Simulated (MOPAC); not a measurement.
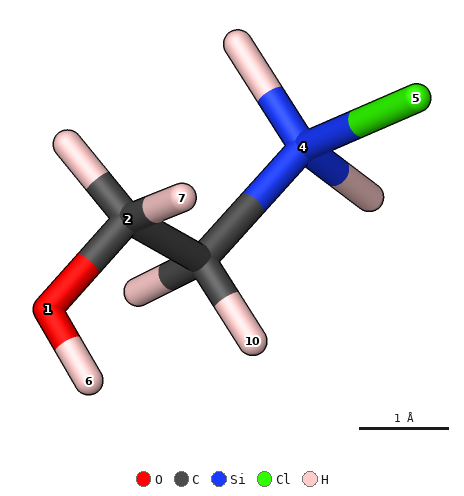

Fig. 1: The input geometry (stick view, seen at a tilt; atoms are numbered from 1 in the order of the input). Bond lengths as drawn: Cl–Si 2.04 Å, C–C 1.54 Å, C–H 1.11 to 1.12 Å, C–O 1.42 Å, C–Si 1.85 Å, H–O 0.98 Å and H–Si 1.46 Å.

**Frequency calculation, with input and output: C₂H₇ClOSi (part 1 of 3)**

C₂H₇ClOSi, SMILES OCC[SiH2]Cl, computed with PM7, closed shell, dispersion built in (MOPAC 23.2.5).

The geometry was optimised with PM7.

What the program printed
```
MOPAC v23.2.5
PM7 CALCULATION RESULTS

 *  PM7        - The PM7 Hamiltonian to be used
 *  FORCE      - FORCE CALCULATION SPECIFIED
 *  THREADS=1  - MULTI-THREADING NOT USED
 *  AUX        - OUTPUT AUXILIARY INFORMATION
 *  THERMO     - THERMODYNAMIC QUANTITIES TO BE CALCULATED
PM7 FORCE THERMO(200,600,200) AUX(PRECISION=6) THREADS=1
 job C2H7ClOSi

   ATOM   CHEMICAL          X               Y               Z
  NUMBER   SYMBOL      (ANGSTROMS)     (ANGSTROMS)     (ANGSTROMS)

     1       O         -1.49147600  *  -1.09214600  *   1.47432900  *
     2       C         -1.06709900  *  -0.44609800  *   0.28743000  *
     3       C          0.43462500  *  -0.14344900  *   0.40288500  *
     4      Si          1.19051000  *   0.57428600  *  -1.12465200  *
     5      Cl          0.21451600  *   2.30482800  *  -1.56545100  *
     6       H         -1.40441400  *  -0.50381300  *   2.24756900  *
     7       H         -1.70021300  *   0.45090000  *   0.13658600  *
     8       H         -1.31947000  *  -1.20904400  *  -0.47950300  *
     9       H          0.95611400  *  -1.09153100  *   0.70294000  *
    10       H          0.60164600  *   0.55012700  *   1.26738600  *
    11       H          1.06867600  *  -0.35147700  *  -2.24380100  *
    12       H          2.60259400  *   0.84443100  *  -0.88562600  *

          CARTESIAN COORDINATES

    NO.       ATOM           X           Y           Z

     1         O         -1.4915     -1.0921      1.4743
     2         C         -1.0671     -0.4461      0.2874
     3         C          0.4346     -0.1434      0.4029
     4        Si          1.1905      0.5743     -1.1247
     5        Cl          0.2145      2.3048     -1.5655
     6         H         -1.4044     -0.5038      2.2476
     7         H         -1.7002      0.4509      0.1366
     8         H         -1.3195     -1.2090     -0.4795
     9         H          0.9561     -1.0915      0.7029
    10         H          0.6016      0.5501      1.2674
    11         H          1.0687     -0.3515     -2.2438
    12         H          2.6026      0.8444     -0.8856

           Empirical Formula: C2 H7 O Si Cl  =    12 atoms

      MOLECULAR POINT GROUP   :   C1

      RHF CALCULATION, NO. OF DOUBLY OCCUPIED LEVELS = 16

          HEAT OF FORMATION =     -92.107607 KCALS/MOLE

          CARTESIAN COORDINATE DERIVATIVES

   NUMBER  ATOM         X            Y            Z

     1       O     -0.013323    -0.007713     0.003255
     2       C      0.022001    -0.021873     0.032727
     3       C      0.007803     0.005997     0.002071
     4      Si      0.012494    -0.013536     0.013584
     5      Cl     -0.016333     0.006223    -0.004222
     6       H     -0.001396     0.011470    -0.035503
     7       H     -0.004490    -0.018694     0.012264
     8       H     -0.001979     0.014850    -0.013505
     9       H     -0.005513    -0.007922     0.018844
    10       H     -0.001364     0.019702    -0.011841
    11       H      0.001784     0.007042    -0.013192
    12       H      0.000313     0.004452    -0.004483

 DIPOLE           X         Y         Z       TOTAL
 POINT-CHG.     0.373     1.832     1.245     2.246
 HYBRID        -0.704    -0.114    -0.883     1.135
 SUM           -0.331     1.718     0.362     1.787

          GRADIENT NORM =   0.08244

          MOLECULAR WEIGHT =  110.62

          ROTATIONAL CONSTANTS IN CM(-1)

          A =    0.20321453   B =    0.04666521   C =    0.04028331

           PRINCIPAL MOMENTS OF INERTIA IN UNITS OF 10**(-40)*GRAM-CM**2

          A =      137.7498   B =      599.8634   C =      694.8969

          ORIENTATION OF MOLECULE IN FORCE CALCULATION

    NO.       ATOM         X         Y         Z

     1          O      -2.9179   -0.8573    0.4115
     2          C      -1.5015   -0.8573    0.4115
     3          C      -1.0102    0.5983    0.4115
     4         Si       0.8236    0.7873    0.5567
     5         Cl       1.6899   -0.1871   -1.0059
     6          H      -3.2714   -0.4645   -0.4084
     7          H      -1.1556   -1.4527   -0.4569
     8          H      -1.2824   -1.4111    1.3493
     9          H      -1.5379    1.1410    1.2409
    10          H      -1.3683    1.1042   -0.5224
    11          H       1.3027    0.2187    1.8103
    12          H       1.1696    2.2025    0.5163

    FIRST DERIVATIVES WILL BE USED IN THE CALCULATION OF SECOND DERIVATIVES

          ESTIMATED TIME TO COMPLETE CALCULATION =        1.12 SECONDS

    FOR POINT-GROUP C1   THERE ARE   1 UNIQUE SYMMETRY FUNCTIONS.

 STEP:   1 TIME =     0.02 SECS, INTEGRAL =      0.02 TIME LEFT: 172799.97
 STEP:   2 TIME =     0.02 SECS, INTEGRAL =      0.03 TIME LEFT: 172799.95
 STEP:   3 TIME =     0.02 SECS, INTEGRAL =      0.05 TIME LEFT: 172799.94
 STEP:   4 TIME =     0.02 SECS, INTEGRAL =      0.06 TIME LEFT: 172799.92
 STEP:   5 TIME =     0.02 SECS, INTEGRAL =      0.08 TIME LEFT: 172799.91
 STEP:   6 TIME =     0.02 SECS, INTEGRAL =      0.09 TIME LEFT: 172799.89
 STEP:   7 TIME =     0.02 SECS, INTEGRAL =      0.11 TIME LEFT: 172799.88
 STEP:   8 TIME =     0.02 SECS, INTEGRAL =      0.12 TIME LEFT: 172799.86
 STEP:   9 TIME =     0.02 SECS, INTEGRAL =      0.14 TIME LEFT: 172799.84
 STEP:  10 TIME =     0.02 SECS, INTEGRAL =      0.16 TIME LEFT: 172799.83
 STEP:  11 TIME =     0.02 SECS, INTEGRAL =      0.17 TIME LEFT: 172799.81
 STEP:  12 TIME =     0.02 SECS, INTEGRAL =      0.19 TIME LEFT: 172799.80
 STEP:  13 TIME =     0.02 SECS, INTEGRAL =      0.20 TIME LEFT: 172799.78
 STEP:  14 TIME =     0.02 SECS, INTEGRAL =      0.22 TIME LEFT: 172799.77
 STEP:  15 TIME =     0.02 SECS, INTEGRAL =      0.23 TIME LEFT: 172799.75
 STEP:  16 TIME =     0.01 SECS, INTEGRAL =      0.24 TIME LEFT: 172799.74
 STEP:  17 TIME =     0.02 SECS, INTEGRAL =      0.27 TIME LEFT: 172799.72
 STEP:  18 TIME =     0.02 SECS, INTEGRAL =      0.28 TIME LEFT: 172799.70
 STEP:  19 TIME =     0.02 SECS, INTEGRAL =      0.30 TIME LEFT: 172799.69
 STEP:  20 TIME =     0.02 SECS, INTEGRAL =      0.31 TIME LEFT: 172799.67
 STEP:  21 TIME =     0.02 SECS, INTEGRAL =      0.33 TIME LEFT: 172799.66
 STEP:  22 TIME =     0.02 SECS, INTEGRAL =      0.34 TIME LEFT: 172799.64
 STEP:  23 TIME =     0.02 SECS, INTEGRAL =      0.36 TIME LEFT: 172799.62
 STEP:  24 TIME =     0.01 SECS, INTEGRAL =      0.37 TIME LEFT: 172799.62
 STEP:  25 TIME =     0.02 SECS, INTEGRAL =      0.38 TIME LEFT: 172799.60
 STEP:  26 TIME =     0.02 SECS, INTEGRAL =      0.40 TIME LEFT: 172799.59
 STEP:  27 TIME =     0.02 SECS, INTEGRAL =      0.41 TIME LEFT: 172799.57
 STEP:  28 TIME =     0.02 SECS, INTEGRAL =      0.43 TIME LEFT: 172799.55
 STEP:  29 TIME =     0.01 SECS, INTEGRAL =      0.44 TIME LEFT: 172799.55
 STEP:  30 TIME =     0.02 SECS, INTEGRAL =      0.45 TIME LEFT: 172799.53
 STEP:  31 TIME =     0.02 SECS, INTEGRAL =      0.47 TIME LEFT: 172799.52
 STEP:  32 TIME =     0.02 SECS, INTEGRAL =      0.48 TIME LEFT: 172799.50
 STEP:  33 TIME =     0.02 SECS, INTEGRAL =      0.50 TIME LEFT: 172799.48
 STEP:  34 TIME =     0.01 SECS, INTEGRAL =      0.51 TIME LEFT: 172799.48
 STEP:  35 TIME =     0.02 SECS, INTEGRAL =      0.52 TIME LEFT: 172799.46
 STEP:  36 TIME =     0.02 SECS, INTEGRAL =      0.54 TIME LEFT: 172799.45

(To convert to Hartree/Bohr^2, multiply by (10^(-21) x N x a0^2)/(4.184 x 627.51) =  0.0642)

           FORCE MATRIX IN MILLIDYNES/ANGSTROM

                  O  1       C  2       C  3      Si  4      Cl  5       H  6
 ------------------------------------------------------------------------------
     O    1   8.207610
     C    2   4.259449  11.813503
     C    3   1.022286   2.823834  10.170698
    Si    4   0.064034   0.378433   1.945514   7.885468
    Cl    5   0.024110   0.036884   0.286200   2.660706   3.165255
     H    6   4.037165   0.999313   0.036369   0.020129   0.011080   4.576166
     H    7   0.735898   3.255561   0.618663   0.091531   0.015091   0.066339
     H    8   0.776940   3.283836   0.604164   0.094059   0.004633   0.117426
     H    9   0.032615   0.711711   3.259381   0.502329   0.025331   0.018733
     H   10   0.026863   0.694828   3.276697   0.508642   0.020916   0.027897
     H   11   0.006825   0.013539   0.227213   2.874152   0.224413   0.002320
     H   12   0.008961   0.022160   0.220808   2.877052   0.219668   0.002613

                  H  7       H  8       H  9       H 10       H 11       H 12
 ------------------------------------------------------------------------------
     H    7   4.135156
     H    8   0.436203   4.171405
     H    9   0.046820   0.018333   4.061287
     H   10   0.016598   0.045870   0.444669   4.070003
     H   11   0.001466   0.002622   0.011846   0.027837   3.076870
     H   12   0.001948   0.001760   0.009537   0.011932   0.163801   3.078171

          HEAT OF FORMATION =     -92.107607 KCALS/MOLE

          ZERO POINT ENERGY      51.714 KCAL/MOL

           NORMAL COORDINATE ANALYSIS (Total motion = 1 Angstrom)

   Root No.       1         2         3         4         5         6         7         8

                 1 A       2 A       3 A       4 A       5 A       6 A       7 A       8 A

                  57.1      66.3     161.6     255.7     280.5     379.1     534.5     555.9

           1   -0.0061   -0.0428   -0.0388    0.0123   -0.0125   -0.0759   -0.0092   -0.0033
           2    0.0092    0.0230    0.0130   -0.0582   -0.0342   -0.0836    0.0008   -0.0141
           3   -0.0574    0.0639   -0.0128   -0.0085   -0.0232    0.0018    0.0001    0.0005
           4   -0.0061   -0.0425   -0.0372    0.0084   -0.0116   -0.0707   -0.0056   -0.0041
           5   -0.0038   -0.0091   -0.0192    0.0632   -0.0097    0.0387   -0.0233    0.0265
           6    0.0927    0.0165    0.0109    0.0199    0.0202   -0.0126    0.0031   -0.0031
           7    0.0063   -0.0101   -0.0117   -0.0398    0.0141    0.0120    0.0044    0.0439
           8   -0.0082   -0.0207   -0.0284    0.0784   -0.0189    0.0212   -0.0149    0.0015
           9    0.0100   -0.0678    0.0770    0.0228   -0.0175   -0.0062   -0.0038   -0.0212
          10    0.0067   -0.0137   -0.0046   -0.0229    0.0153    0.0676    0.0133    0.0453
          11   -0.0106   -0.0365    0.0111   -0.0285    0.0115    0.0257    0.0339   -0.0866
          12    0.0040   -0.0027   -0.0342   -0.0137    0.0040    0.0207   -0.0295   -0.1042
          13   -0.0054    0.0547    0.0419    0.0239   -0.0082   -0.0001   -0.0055   -0.0523
          14    0.0120    0.0338   -0.0004   -0.0060    0.0021   -0.0040   -0.0038    0.0630
          15   -0.0171   -0.0079   -0.0010   -0.0067    0.0015   -0.0078    0.0152    0.0928
          16    0.0848   -0.0617   -0.0155   -0.0086    0.0013   -0.1213    0.0012   -0.0196
          17   -0.0752   -0.0025    0.0521    0.0778    0.4947   -0.2056    0.0098   -0.0423
          18   -0.1372    0.0599   -0.0041    0.0655    0.2243   -0.0365    0.0001   -0.0053
          19    0.0784   -0.0812   -0.0359    0.0506   -0.0148   -0.0557   -0.0105   -0.0098
          20   -0.0923   -0.0536    0.0078    0.0751   -0.0336    0.0512   -0.0337   -0.0037
          21    0.1870    0.0319   -0.0062    0.0243    0.0324   -0.0159    0.0112    0.0143
          22   -0.1081   -0.0262   -0.0597    0.0231   -0.0346   -0.0457   -0.0129   -0.0055
          23    0.0873    0.0265   -0.0573    0.0754    0.0050    0.0463   -0.0129    0.0507
          24    0.1702    0.0337   -0.0075    0.0267    0.0327   -0.0128    0.0092    0.0156
          25    0.0022   -0.0305    0.0501   -0.0012    0.0052    0.0255    0.0446    0.1661
          26    0.0475    0.0460   -0.0818    0.0669    0.0222    0.0541   -0.0507    0.0096
          27   -0.0298   -0.1231    0.1533    0.0514   -0.0519   -0.0269    0.0479    0.0538
          28    0.0172    0.0368   -0.0824   -0.0667    0.0572    0.0699   -0.0640   -0.0164
          29   -0.0615   -0.0760    0.0351    0.0980   -0.0551    0.0268   -0.0007    0.0551
          30   -0.0241   -0.1156    0.1376    0.0480   -0.0559   -0.0219    0.0353    0.0351
          31    0.0144   -0.0602    0.0618   -0.0782    0.0278    0.0868   -0.1196    0.0503
          32   -0.0270   -0.0855    0.0852   -0.1056    0.0413    0.0402   -0.2832    0.0855
          33   -0.0065   -0.0070   -0.0254   -0.0258    0.0121    0.0181   -0.1141   -0.0257
          34    0.0066   -0.0114   -0.0665    0.0595   -0.0109    0.0649    0.1454   -0.0072
          35   -0.0101   -0.0348    0.0253   -0.0469    0.0175    0.0250    0.0040   -0.0682
          36    0.0197    0.0669   -0.1022    0.0529   -0.0203   -0.0109    0.3029   -0.1669

   Root No.       9        10        11        12        13        14        15        16

                 9 A      10 A      11 A      12 A      13 A      14 A      15 A      16 A

                 666.7     742.0     774.4     796.2     827.7     939.0    1055.3    1088.1

           1    0.0032   -0.0005   -0.0101    0.0012    0.0003    0.0124    0.0461   -0.0287
           2   -0.0032    0.0034   -0.0196   -0.0011    0.0009    0.0023    0.0051   -0.0031
           3   -0.0007   -0.0020   -0.0027    0.0037    0.0014    0.0073   -0.0038   -0.0037
           4    0.0008    0.0003   -0.0101   -0.0009   -0.0000   -0.0038   -0.0250    0.0521
           5    0.0204   -0.0132    0.0344    0.0000   -0.0059    0.0022    0.0457    0.1087
           6   -0.0015    0.0056    0.0036   -0.0150   -0.0061   -0.0460   -0.0111    0.0203
           7    0.0128   -0.0193    0.1409    0.0091   -0.0054   -0.0028   -0.0237   -0.0303
           8    0.0019    0.0050   -0.0211   -0.0015    0.0032   -0.0046   -0.0508   -0.1066
           9    0.0095    0.0281    0.0250   -0.0384   -0.0083    0.0350    0.0064   -0.0093
          10   -0.0108   -0.0051   -0.0621   -0.0126   -0.0131    0.0028    0.0022    0.0019
          11   -0.0021    0.0022    0.0075    0.0041   -0.0080    0.0002    0.0022    0.0020
          12   -0.0066   -0.0052   -0.0037    0.0172   -0.0087   -0.0080    0.0026   -0.0013
          13    0.0003    0.0004    0.0016    0.0010    0.0015    0.0001   -0.0001    0.0000
          14   -0.0055    0.0048   -0.0016    0.0003   -0.0013    0.0004   -0.0002   -0.0001
          15    0.0058    0.0068   -0.0037    0.0005   -0.0024    0.0006   -0.0002   -0.0000
          16   -0.0079    0.0146   -0.0376   -0.0234   -0.0060   -0.0964   -0.1551    0.0745
          17   -0.0104    0.0019   -0.0389    0.0067    0.0034   -0.0123   -0.0397    0.0156
          18    0.0012   -0.0099    0.0015    0.0192    0.0055    0.0556    0.0798   -0.0458
          19    0.0028   -0.0043   -0.0318    0.0107    0.0031    0.0653    0.0781   -0.0806
          20    0.0306    0.0461    0.0522   -0.0957   -0.0368   -0.1356    0.0683    0.0454
          21   -0.0107   -0.0400   -0.0249    0.0634    0.0201    0.0954    0.0019   -0.0080
          22    0.0051    0.0131   -0.0290   -0.0254   -0.0084   -0.1030   -0.1626    0.1791
          23    0.0055   -0.0703   -0.0128    0.0991    0.0279    0.1423   -0.0238    0.0876
          24   -0.0098   -0.0373   -0.0171    0.0585    0.0187    0.0841   -0.0013   -0.0177
          25   -0.0286   -0.1328    0.1485    0.0901   -0.0100   -0.1586    0.1082   -0.1251
          26    0.0449    0.0539    0.0498   -0.0855   -0.0283   -0.0687    0.0935   -0.1889
          27   -0.0467   -0.0905    0.0013    0.0850    0.0127   -0.0264   -0.0049    0.0179
          28    0.0884    0.0790    0.1982   -0.1012   -0.0273    0.1595   -0.1198    0.0550
          29   -0.0106   -0.0762   -0.0147    0.0909    0.0255    0.0535   -0.1665    0.0308
          30   -0.0360   -0.0635   -0.0188    0.0652    0.0142   -0.0019   -0.0326    0.0189
          31    0.3123    0.1528   -0.0921    0.1652    0.1998   -0.0583    0.0110   -0.0087
          32   -0.0950   -0.0798   -0.0016   -0.0800    0.3432   -0.0083    0.0001   -0.0061
          33   -0.1707   -0.1022    0.0076   -0.0903    0.0777    0.0116   -0.0009    0.0002
          34   -0.2928    0.2389    0.1194    0.0828    0.2192   -0.0063    0.0297    0.0474
          35    0.0718   -0.0614   -0.0353   -0.0237   -0.0476    0.0022   -0.0057   -0.0114
          36    0.1671   -0.1219   -0.0143   -0.1208    0.3262   -0.0008    0.0056    0.0000

   Root No.      17        18        19        20        21        22        23        24

                17 A      18 A      19 A      20 A      21 A      22 A      23 A      24 A

                1150.2    1193.9    1237.2    1293.3    1325.7    1330.8    1379.5    2299.7
```

The MOPAC run behind this (12 atoms in its input) took 0.58 s of wall time on one thread of Arm Neoverse N1. Command: `mopac mol.mop`. The host was shared with other jobs, which can slow a run.
